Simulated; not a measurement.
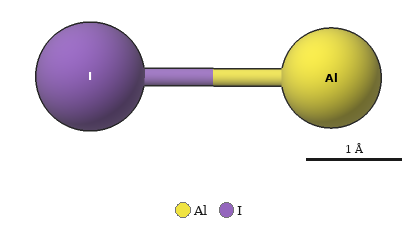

Fig. 1: The structure (ball-and-stick view, seen at a tilt). Sticks mark near contacts. Bond lengths as drawn: Al–I 2.54 Å.

**Single-point calculation of AlI**

AlI, computed with r2SCAN/def2-TZVP, RKS, dispersion D3(BJ)-ATM, core potentials def2-TZVP.

Input:
```yaml
crystal:
  periodic: [false, false, false]
  atoms:
    - {symbol: Al, position_ang: [1.243630, 0.639120, 3.534620]}
    - {symbol: I, position_ang: [1.303450, 2.283130, 5.466090]}
basis:
  gaussian:
    orbitals: def2-TZVP
    ghost_atoms: [{symbol: O, position_ang: [0.940720, -0.638530, 0.448830]}, {symbol: N, position_ang: [-0.074760, -0.582070, -0.103500]}, {symbol: Br, position_ang: [-0.865960, 1.220600, -0.345330]}]
hamiltonian:
  xc: {name: r2SCAN}
  dispersion: d3bjatm
```

Machine: 1 thread of Intel Xeon @ 2.50GHz (Skylake/Cascade Lake), 189 GiB of memory available, shared host.

Launch command:
```bash
dft run in.yaml --threads 1 --pin off --max-ram 2610MiB --events-out events.jsonl --progress --plain --runs-dir runs
```

The program's output:
```
Functional definition: r2SCAN
  name "r2SCAN"
  parameter k0 = 0.174
  parameter k1 = 0.065
  parameter a1 = 4.9479
  exchange = r2scan_x(k0 = k0, k1 = k1, a1 = a1)
  correlation = r2scan_c
1287 factors; their error is unknown
mean field evaluation 1: about -14701.1918 eV, gradient 9.9e0 eV
mean field evaluation 2: about -14700.6416 eV, gradient 1.6e1 eV
mean field evaluation 4: about -14701.5353 eV, gradient 9.0e-1 eV
mean field evaluation 8: about -14701.5273 eV, gradient 3.8e-3 eV
mean field -14701.52727272 eV, -540.2711622195 hartree, gradient 3.6e-5 eV, S^2 0.000000; 0 other end points of the search recorded, 0 dependent functions left out
reference -14701.52728449 eV, -540.2711626520 hartree; 19, 19 occupied and 178, 178 virtual orbitals, 1287 factors
Total energy: -14701.53958968 eV, -540.2716148595 hartree
```

Summary:

```csv
quantity,value
outcome,converged
total energy,−540.271615 hartree
SCF energy,−540.271163 hartree
dispersion energy,−0.000452 hartree
basis functions,197
SCF solution under orbital rotations,stable
wall time,12 s
peak memory,0.25 GiB
```
